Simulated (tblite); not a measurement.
Molecular dynamics of C₆H₆BBr (part 1 of 2)

The run: molecular dynamics of C₆H₆BBr, SMILES BrC1=CC=CBC=C1. Method and program: GFN2-xTB Langevin dynamics, gas phase (tblite 0.8.0).

It belongs to a series of runs on one base structure; here: H on C replaced by Br.

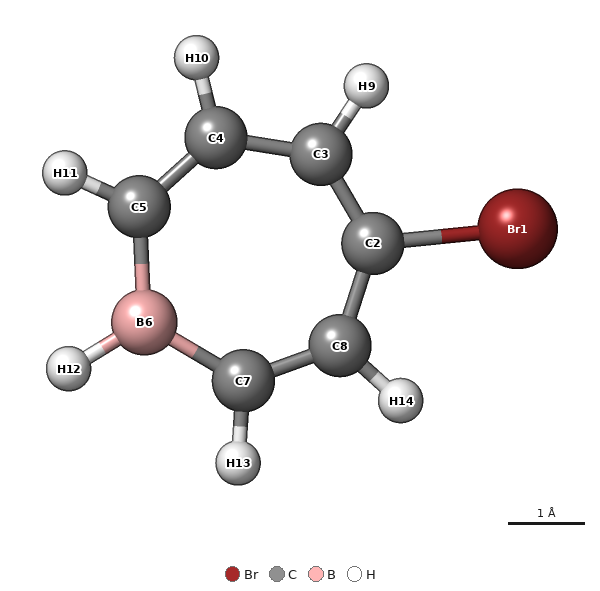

Figure 1. The starting structure (ball-and-stick view, seen on its broad side; atoms are numbered from 1 in the order of the input).

Input file:
```
{"job": {"kind": "md", "xc": "GFN2-xTB", "basis": "xTB", "temperature": 600, "steps": 2000, "every": 50}, "charge": 0, "multiplicity": 1}
Br    -0.761502     3.358231    -0.035321
C     -0.333883     1.477572    -0.019564
C     -1.414897     0.644014    -0.006925
C     -1.462876    -0.766597     0.015439
C     -0.434417    -1.661765     0.028365
B      1.068193    -1.400518     0.013278
C      1.671672     0.002716    -0.014284
C      1.054979     1.215562    -0.024526
H     -2.384623     1.128212    -0.012029
H     -2.476709    -1.156253     0.025417
H     -0.755659    -2.699247     0.049730
H      1.798729    -2.320128     0.023609
H      2.755494     0.070856    -0.025407
H      1.674824     2.106872    -0.039948
```

The first line tells a small driver script what to run in tblite; the rest is the geometry in Å.

Hardware: 1 CPU thread, shared host.

Launch command:
```bash
OMP_NUM_THREADS=1 python <driver script> task.json out
```

Output:
```
t/fs     T/K      E/eV
    0.0   464.8   -575.67645
   25.0   353.3   -575.02370
   50.0   509.4   -575.04229
   75.0   395.0   -574.74378
  100.0   464.1   -575.05602
  125.0   482.2   -574.94611
  150.0   344.9   -574.90187
  175.0   459.4   -575.03174
  200.0   377.0   -574.73222
  225.0   739.6   -575.31685
  250.0   559.2   -575.03313
  275.0   561.7   -574.80463
  300.0   414.8   -574.63206
  325.0   533.9   -574.53572
  350.0   565.4   -574.57338
  375.0   560.8   -574.63299
  400.0   627.7   -574.81892
  425.0   707.9   -574.90971
  450.0   736.5   -574.36042
  475.0   899.4   -574.29132
  500.0   930.1   -574.58026
  525.0   885.9   -574.31596
  550.0   773.7   -573.98246
  575.0   819.5   -574.42473
  600.0   928.7   -574.72552
  625.0   611.9   -574.17537
  650.0   696.8   -574.45555
  675.0   720.1   -574.52492
  700.0   575.9   -574.29760
  725.0   693.0   -574.77150
  750.0   718.7   -574.71389
  775.0   609.8   -574.48365
  800.0   615.5   -574.39140
  825.0   655.1   -574.78655
  850.0   555.2   -574.55548
  875.0   554.4   -574.90031
  900.0   412.0   -574.52442
  925.0   686.4   -574.95740
  950.0   697.9   -574.52127
  975.0   896.3   -574.50181
 1000.0   705.3   -574.49018
```

Trajectory as extended XYZ (Å, eV, eV/Å), 33 of the 41 frames kept, from step=0 to step=40:
```
14
Properties=species:S:1:pos:R:3:forces:R:3 step=0 time_fs=0.0 energy=-575.67645 temperature=464.8
Br   -0.7615    3.3582   -0.0353   -0.0023   0.0044  -0.0040
C    -0.3339    1.4776   -0.0196   -0.0008   0.0030   0.0007
C    -1.4149    0.6440   -0.0069    0.0023  -0.0017   0.0027
C    -1.4629   -0.7666    0.0154   -0.0008  -0.0008   0.0009
C    -0.4344   -1.6618    0.0284    0.0030   0.0027  -0.0018
B     1.0682   -1.4005    0.0133    0.0023  -0.0037   0.0012
C     1.6717    0.0027   -0.0143   -0.0005  -0.0048  -0.0012
C     1.0550    1.2156   -0.0245   -0.0013  -0.0020  -0.0017
H    -2.3846    1.1282   -0.0120    0.0029  -0.0017   0.0033
H    -2.4767   -1.1563    0.0254   -0.0046  -0.0019  -0.0007
H    -0.7557   -2.6992    0.0497    0.0023   0.0059  -0.0024
H     1.7987   -2.3201    0.0236   -0.0012   0.0014  -0.0004
H     2.7555    0.0709   -0.0254   -0.0012  -0.0011   0.0033
H     1.6748    2.1069   -0.0399   -0.0001   0.0002   0.0001
14
Properties=species:S:1:pos:R:3:forces:R:3 step=1 time_fs=25.0 energy=-575.02370 temperature=353.3
Br   -0.8089    3.3876   -0.0440   -0.0527   0.0901  -0.0862
C    -0.4389    1.5227   -0.0570    3.5847   0.2528   0.2704
C    -1.4277    0.6566   -0.1684   -1.8021  -1.9170   1.1449
C    -1.4249   -0.7534    0.0937   -0.5143  -0.2246  -0.2925
C    -0.4452   -1.6913    0.1102   -1.4813  -1.4802   0.1456
B     1.0237   -1.4769    0.0427    1.3995  -0.9709  -0.6533
C     1.5797   -0.0459   -0.0045    1.6767   0.3064   0.0122
C     1.0065    1.1846    0.0716   -1.1347   0.9191   0.1899
H    -2.4530    0.9932   -0.1290   -0.0633   0.5478  -0.4152
H    -2.4166   -1.1772    0.2761   -0.0557   0.4597  -0.2844
H    -0.8889   -2.7528    0.1934    0.8816   1.4773   0.0960
H     1.7202   -2.5231   -0.0252   -0.4798   1.4882   0.1495
H     2.7201    0.0326   -0.0341   -1.3817  -0.1249   0.2608
H     1.6457    2.0787    0.2977   -0.5769  -0.8239  -0.5378
14
Properties=species:S:1:pos:R:3:forces:R:3 step=2 time_fs=50.0 energy=-575.04229 temperature=509.4
Br   -0.8909    3.4082   -0.0885    0.1250  -0.7948  -0.1063
C    -0.4619    1.4374   -0.0460    1.5908   1.8868   0.6002
C    -1.5226    0.6449   -0.0613   -0.8375  -2.9867  -1.2867
C    -1.5681   -0.8272   -0.0038   -0.0633   1.3814  -0.0899
C    -0.5497   -1.6999    0.1227    0.1626  -0.9596   0.4873
B     0.9280   -1.3616    0.0445    1.3148  -1.8925   1.4874
C     1.5264    0.0130    0.1273    0.1431   0.1693  -0.1447
C     0.9526    1.2264    0.1562   -1.7450  -0.1296  -0.3614
H    -2.4703    0.9868   -0.4363   -0.2341   0.6521   0.4969
H    -2.5624   -1.2364   -0.0998   -0.2885   0.1482   0.2712
H    -0.8338   -2.7553    0.3806    0.1625   0.9403  -0.6308
H     1.7930   -2.2464    0.3923   -1.2726   0.8213  -0.8641
H     2.5810    0.0346    0.2876    0.6913   0.0932   0.0126
H     1.5561    2.0924    0.2698    0.2511   0.6705   0.1283
14
Properties=species:S:1:pos:R:3:forces:R:3 step=4 time_fs=100.0 energy=-575.05602 temperature=464.1
Br   -0.8550    3.3737   -0.2097   -0.0161   0.6638   0.2321
C    -0.4835    1.5531    0.1307    0.6605  -0.5652  -0.6045
C    -1.5278    0.7265   -0.0382   -0.6420  -1.6893  -0.1382
C    -1.6052   -0.7155   -0.1254   -0.7226   1.7000   0.0642
C    -0.6312   -1.6003    0.0637    2.2183   0.8729   0.0248
B     0.8780   -1.4105    0.3719   -0.4671   0.3599   1.3008
C     1.5275    0.0018    0.3255   -0.3489   0.1314   0.8395
C     0.8831    1.2275    0.2882    1.9537   0.1585   0.4647
H    -2.4917    1.1642   -0.1596   -0.5211   0.4721  -0.1035
H    -2.6231   -1.0344   -0.3335    0.0763  -0.1844   0.0300
H    -0.8390   -2.6018   -0.0346   -1.0086  -2.1278  -0.1965
H     1.3547   -2.3170    1.0669   -0.0214   0.8374  -1.0764
H     2.5969   -0.0133    0.6285   -0.6899   0.5179  -0.5591
H     1.5049    2.1600    0.4693   -0.4710  -1.1472  -0.2778
14
Properties=species:S:1:pos:R:3:forces:R:3 step=5 time_fs=125.0 energy=-574.94611 temperature=482.2
Br   -0.8274    3.3177   -0.2596    0.2888  -0.1347  -0.0588
C    -0.3972    1.4268   -0.0153   -0.9009   0.1748   1.0349
C    -1.5624    0.6623   -0.0183    1.8000   0.7045  -1.1244
C    -1.5946   -0.7330   -0.0193    0.0869   0.0611   0.3017
C    -0.6050   -1.6383    0.1422    1.4282   1.2135   0.9152
B     0.8554   -1.4245    0.5328    0.5937   0.6667  -0.5820
C     1.5731   -0.0297    0.5066    0.1858  -1.1050  -1.2457
C     0.9686    1.1852    0.2772    0.8092   0.4606  -0.3837
H    -2.4203    1.1797   -0.4320   -0.2045  -0.1464   0.5441
H    -2.5595   -1.1176   -0.1566   -1.3939  -0.5222  -0.3604
H    -0.8390   -2.6460    0.0610   -0.8288  -1.5857  -0.3260
H     1.5627   -2.3746    0.5423   -0.1764   0.1452   0.2944
H     2.6821   -0.2305    0.2922   -1.3838   1.2768   0.9142
H     1.5678    2.1393    0.1865   -0.3046  -1.2092   0.0765
14
Properties=species:S:1:pos:R:3:forces:R:3 step=6 time_fs=150.0 energy=-574.90187 temperature=344.9
Br   -0.7990    3.2646   -0.3081   -0.1559  -0.0031   0.2563
C    -0.4431    1.4011    0.0679   -1.5137  -0.4256  -1.9319
C    -1.5282    0.5551   -0.1298   -0.6999   1.7101   1.2975
C    -1.5437   -0.8255   -0.0329    0.7434  -1.3474   0.9555
C    -0.5112   -1.6824    0.3342   -2.0929  -1.2684  -0.3307
B     0.9312   -1.4798    0.4983    1.0636   1.9181   0.0805
C     1.4925   -0.0523    0.6018   -1.1650  -0.0615  -0.8692
C     0.8971    1.1063    0.1416    1.1776  -0.2368   2.0555
H    -2.5273    1.0763    0.0003    1.0625  -0.7245  -0.7986
H    -2.5094   -1.2818   -0.1166   -0.5103  -0.0741  -0.1233
H    -0.7936   -2.7574    0.5731   -0.2536   1.2770  -0.5981
H     1.6607   -2.3331    0.5768    0.7634  -1.1143   0.2689
H     2.4495    0.0822    1.0293    1.0302   0.1317   0.0315
H     1.4693    2.0087    0.2818    0.5506   0.2189  -0.2940
14
Properties=species:S:1:pos:R:3:forces:R:3 step=8 time_fs=200.0 energy=-574.73222 temperature=377.0
Br   -0.7534    3.1086   -0.4070    0.1654  -0.4964   0.1312
C    -0.3151    1.2201   -0.0244    1.1025   0.6882  -0.7734
C    -1.3440    0.3527   -0.2510   -0.3185   1.3519   0.5383
C    -1.5427   -0.9349    0.2144    0.5363  -1.6751   0.3812
C    -0.5391   -1.8459    0.5069   -1.3250   1.4166   0.0218
B     0.9326   -1.5642    0.6602   -1.5184   2.6059  -1.9880
C     1.6613   -0.2494    0.3755   -0.4231   1.7519   1.9365
C     1.0566    1.0171    0.2907    1.5802  -0.4616   0.3824
H    -2.2740    0.8000   -0.5652   -0.0938   0.3848  -0.1807
H    -2.6143   -1.1588    0.3576    0.6361  -0.3980  -0.3364
H    -0.8921   -2.7965    0.8209   -0.2732  -0.7399   0.2808
H     1.5554   -2.3649    0.9584    2.4678  -3.2902   1.3248
H     2.6863   -0.2341    0.8535   -0.8646   0.2006  -1.1731
H     1.7699    1.9180    0.5012   -1.6717  -1.3388  -0.5454
14
Properties=species:S:1:pos:R:3:forces:R:3 step=9 time_fs=225.0 energy=-575.31685 temperature=739.6
Br   -0.7054    2.9943   -0.4873    0.0409   0.3631  -0.0074
C    -0.2912    1.1833   -0.0658    0.0129  -0.2105   0.0617
C    -1.3762    0.3303   -0.1539    1.6475   1.0576   0.2558
C    -1.4460   -1.0365    0.0937   -1.0146  -0.0927  -0.1678
C    -0.5403   -1.9182    0.5575    1.3007   0.3992  -0.2684
B     0.9673   -1.6778    0.5446   -0.7572   1.5505   0.1311
C     1.6199   -0.2877    0.3750    0.4115  -1.1917  -0.6958
C     1.0953    0.9315    0.1462   -0.0855   0.8225   0.0098
H    -2.2890    0.8032   -0.4323   -0.5219   0.1905  -0.2084
H    -2.4400   -1.3592   -0.1615   -0.4466  -0.5997   0.1873
H    -0.8329   -2.9299    0.6824   -0.5725  -0.6622   0.1163
H     1.6296   -2.5784    0.5607    1.0263  -1.2462   0.1507
H     2.6961   -0.3245    0.1994    0.0043   0.0949   0.5636
H     1.8298    1.7742    0.0783   -1.0459  -0.4753  -0.1283
14
Properties=species:S:1:pos:R:3:forces:R:3 step=10 time_fs=250.0 energy=-575.03313 temperature=559.2
Br   -0.6904    2.8616   -0.5673   -0.3271   0.7330  -0.0462
C    -0.3290    1.0849   -0.1053    0.4113  -1.5444   0.5491
C    -1.4235    0.2328    0.0350    1.4077   0.4762  -0.8998
C    -1.5082   -1.1894    0.1449   -0.5621   2.0362  -0.3174
C    -0.4506   -1.9807    0.4037   -0.0791  -1.5855   0.9194
B     1.0701   -1.7557    0.4151    0.3706   0.7224   0.9467
C     1.7016   -0.2997    0.3304   -1.2752  -3.0542  -0.8859
C     1.0911    0.8386    0.0166   -1.2573   1.0284   0.3184
H    -2.3339    0.7682   -0.0811   -0.8638   0.0900  -0.0780
H    -2.5520   -1.5378   -0.0093    0.8539  -0.0763   0.5557
H    -0.8468   -2.9464    0.7757    0.6988  -0.0849  -0.6981
H     1.8233   -2.6598    0.7281   -0.6445   0.5933  -0.4328
H     2.7390   -0.3121    0.1948    1.4651   0.2632   0.4756
H     1.7358    1.7053   -0.0109   -0.1982   0.4027  -0.4066
14
Properties=species:S:1:pos:R:3:forces:R:3 step=11 time_fs=275.0 energy=-574.80463 temperature=561.7
Br   -0.6936    2.8097   -0.6713   -0.4275  -0.1030  -0.1120
C    -0.4114    0.9665   -0.2137    2.2747   0.1116   0.0780
C    -1.4365    0.1329    0.0164   -0.2720  -0.3851   0.9390
C    -1.4244   -1.2484    0.4344   -0.6212   1.8557  -1.4654
C    -0.3857   -2.1084    0.2740   -1.5153  -0.3918   0.5467
B     1.0574   -1.7512    0.4682    1.6049  -2.2692  -1.6070
C     1.6532   -0.3839    0.2519    1.7291  -1.6718   2.2297
C     1.0029    0.7223   -0.0278   -1.3115   1.7580  -0.5616
H    -2.3844    0.6241   -0.0826   -0.6342  -0.2035   0.0565
H    -2.4476   -1.5895    0.5630    0.1060  -0.2968   0.0440
H    -0.8512   -3.0975    0.1936    1.0484  -0.2832   0.3890
H     1.8780   -2.6938    0.3356   -0.8482   0.8659   0.6103
H     2.7337   -0.2575    0.5827   -1.1641  -0.0966  -0.9168
H     1.6487    1.5622   -0.1148    0.0309   1.1098  -0.2306
14
Properties=species:S:1:pos:R:3:forces:R:3 step=12 time_fs=300.0 energy=-574.63206 temperature=414.8
Br   -0.7236    2.7748   -0.7619    0.0160  -0.5224   0.1157
C    -0.3257    0.8967   -0.2181   -0.2246   1.1757  -0.1222
C    -1.4407    0.1176   -0.0716   -0.4531   0.3524   0.5700
C    -1.4641   -1.2649    0.3735    1.7011   1.9670  -0.0555
C    -0.4241   -2.1569    0.5526    0.0414   2.1712  -1.8083
B     1.0937   -1.9059    0.2116   -0.4755  -0.1983   2.4972
C     1.6309   -0.4312    0.2958    1.1762  -1.4849  -0.0318
C     1.0627    0.7649    0.0726   -0.7000   0.0420  -1.5747
H    -2.4294    0.7243   -0.1453    1.5192  -1.5314  -0.0333
H    -2.3691   -1.5055    0.8375   -1.4971  -0.5097   0.0755
H    -0.9108   -3.0287    0.8648    0.4943  -1.6698   0.6605
H     1.8439   -2.8002    0.6146   -0.5058   0.7656  -0.9737
H     2.7073   -0.3093    0.5069   -0.3466  -0.3941  -0.1341
H     1.7369    1.5965   -0.2088   -0.7453  -0.1631   0.8146
14
Properties=species:S:1:pos:R:3:forces:R:3 step=14 time_fs=350.0 energy=-574.57338 temperature=565.4
Br   -0.7069    2.6264   -0.8985    0.7681  -0.4912   0.3226
C    -0.1682    0.7887   -0.2002   -2.0129   0.5942  -0.6844
C    -1.3363    0.0224   -0.2588    1.6564  -1.2290   2.1503
C    -1.4429   -1.2130    0.5365   -0.1737   1.1414  -1.5877
C    -0.4329   -2.1102    0.7995   -1.9222   1.8680   1.5753
B     1.0251   -1.9316    0.4605    1.4318  -1.7327  -0.4181
C     1.7636   -0.6211    0.3506   -2.0117   2.6441  -0.0338
C     1.1696    0.6468    0.2399   -1.0370  -2.0210  -0.6604
H    -2.2674    0.4759   -0.5458    0.0617   0.0294  -0.2487
H    -2.4820   -1.4580    0.8694    0.9011   0.3346  -0.3791
H    -0.8643   -2.6247    1.6640    1.0307  -1.3149  -0.5462
H     1.7249   -2.9195    0.3548   -0.4569   0.4633   0.2141
H     2.7785   -0.4530    0.5510    1.3841  -0.6102   0.3207
H     1.7160    1.5556    0.3471    0.3806   0.3241  -0.0246
14
Properties=species:S:1:pos:R:3:forces:R:3 step=15 time_fs=375.0 energy=-574.63299 temperature=560.8
Br   -0.6596    2.5152   -0.9413    0.1084   1.4841  -0.6880
C    -0.2031    0.8362   -0.3780   -0.9605  -2.7542   1.7337
C    -1.3443    0.0093   -0.2153    2.1107  -1.4167   1.0760
C    -1.3946   -1.2548    0.4823    1.9563   0.4155   0.0430
C    -0.3606   -2.1047    0.9886   -3.5954   0.8004  -2.2339
B     1.0894   -1.9592    0.6960    1.3761  -0.9660   1.3398
C     1.7566   -0.6239    0.4975   -0.0775   3.6554   0.2247
C     1.1028    0.5914    0.1560    0.2981  -1.3135  -0.7347
H    -2.2715    0.3164   -0.6255   -0.5612   0.4188  -0.2164
H    -2.3697   -1.6523    0.6672   -0.6429   0.1938  -0.2383
H    -0.9297   -3.0389    1.2048    1.3270   0.4219   0.6676
H     1.7737   -2.8669    1.0645   -0.0354   0.1295  -0.4718
H     2.8130   -0.3123    0.8541   -1.4806  -1.2072  -0.7208
H     1.7217    1.4736    0.0733    0.1768   0.1382   0.2191
14
Properties=species:S:1:pos:R:3:forces:R:3 step=16 time_fs=400.0 energy=-574.81892 temperature=627.7
Br   -0.5911    2.4791   -1.0003   -0.1228  -0.1178   0.1166
C    -0.1678    0.7737   -0.1831   -2.0491  -1.6537  -1.5541
C    -1.2213   -0.1495   -0.1820   -0.8739   1.4709   0.5207
C    -1.3720   -1.4013    0.4581    0.2774  -0.1756   1.8254
C    -0.3214   -2.1212    1.0087   -1.4795   0.9108  -0.8547
B     1.1590   -1.8593    0.9501    0.1626   0.4639  -0.3579
C     1.7120   -0.4626    0.7375    1.0622   0.9831  -1.0086
C     1.1950    0.5674    0.0087   -0.6165   0.5092   1.1553
H    -2.2008    0.2796   -0.4778    0.6369  -0.1960  -0.0278
H    -2.4188   -1.7409    0.8201    1.5205   0.6637  -1.3675
H    -0.7252   -2.9497    1.5209    0.1363  -1.1895   0.5943
H     1.9427   -2.6944    0.9133    0.3765  -0.7305   0.4440
H     2.7644   -0.2224    0.9053    0.0563  -0.6609   0.2546
H     1.7022    1.4777   -0.2815    0.9129  -0.2776   0.2599
14
Properties=species:S:1:pos:R:3:forces:R:3 step=18 time_fs=450.0 energy=-574.36042 temperature=736.5
Br   -0.4788    2.4063   -1.1009    0.1003   1.1454  -0.2929
C    -0.0914    0.9811   -0.0114   -3.0710  -4.9791   0.7750
C    -1.1563   -0.0133    0.0496    1.1508   0.7958  -0.0901
C    -1.1170   -1.3645    0.5126   -2.0313   0.8683  -1.1099
C    -0.0842   -2.0675    0.9858   -0.4482  -3.0577   0.7765
B     1.2535   -1.7468    1.5371   -0.4437   1.4825  -0.8998
C     1.7998   -0.5179    0.8917    2.6233   2.1530  -0.1144
C     1.1931    0.6151    0.3966    0.4527   0.6117  -0.4318
H    -2.0886    0.2180   -0.4674    0.1929   0.2854   0.3271
H    -2.1198   -1.9065    0.3927    1.3593   0.7621  -0.0637
H    -0.2408   -3.1929    1.1009   -0.4695   1.2411  -0.2381
H     1.6514   -2.3575    2.3715    1.1426  -0.9905   1.1343
H     2.9634   -0.3475    0.8584   -1.8993  -0.4270   0.2221
H     1.7658    1.4880    0.1552    1.3412   0.1089   0.0057
14
Properties=species:S:1:pos:R:3:forces:R:3 step=19 time_fs=475.0 energy=-574.29132 temperature=899.4
Br   -0.4005    2.3600   -1.0852   -0.1482  -0.0319   0.4302
C     0.0296    0.8333    0.0852   -5.6757  -1.7603  -1.2180
C    -1.1539   -0.0483    0.1781    4.6182  -0.5080   0.5774
C    -1.1284   -1.4759    0.4391   -0.6315   2.2145   1.2798
C    -0.1766   -2.1494    1.1185    2.8351   0.2447   0.2007
B     1.2473   -1.5627    1.5502   -0.6951  -0.5976  -0.6077
C     1.9081   -0.2913    1.0730    2.3664   0.9003  -0.4335
C     1.3526    0.6880    0.3163    1.4582   1.1045  -1.4324
H    -2.0542    0.3474   -0.1297   -1.5106   0.7514  -0.6135
H    -2.0988   -1.9305    0.4609   -0.4770  -0.2083  -0.8411
H    -0.2310   -3.2387    1.2381   -0.4750   0.5172   0.0189
H     2.0324   -2.2783    1.9852    0.1397  -0.7209   0.6557
H     3.0805   -0.1368    1.1022   -2.1664  -0.7036   0.2414
H     1.8585    1.4647   -0.3721    0.3620  -1.2019   1.7421
14
Properties=species:S:1:pos:R:3:forces:R:3 step=20 time_fs=500.0 energy=-574.58026 temperature=930.1
Br   -0.4039    2.2974   -1.0639   -0.2809   0.2155  -0.2825
C     0.0768    0.6337   -0.0887   -2.0709   2.0662  -1.0651
C    -1.0638   -0.0192    0.1909   -1.7666  -0.7035   0.8987
C    -1.2175   -1.3175    0.7238    1.2859  -1.1537   0.0450
C    -0.1926   -2.0652    1.3028    0.4989   1.9227  -1.4971
B     1.3190   -1.6248    1.4375   -1.2062  -0.2629   0.7894
C     1.9029   -0.2789    1.0934   -0.0992   1.8959  -1.2582
C     1.3938    0.7276    0.2758    0.5872  -1.1783   1.0744
H    -2.0794    0.4634    0.1235    1.3159  -0.1947  -0.7114
H    -2.1981   -1.7338    0.4545    0.3300  -0.0924   0.8344
H    -0.4158   -3.0527    1.5746   -0.4448  -1.0769   0.4611
H     2.0750   -2.2503    2.0806   -0.1987  -0.5031  -0.1015
H     2.8553   -0.0436    1.5144    0.6862   0.0424   0.1064
H     1.7088    1.7292   -0.0553    1.3631  -0.9772   0.7065
```

The tblite run behind this (14 atoms in its input) took 48 s on one thread of Intel Xeon at 2.5 GHz, with a peak memory of 0.18 GiB. The machine was shared with other jobs.
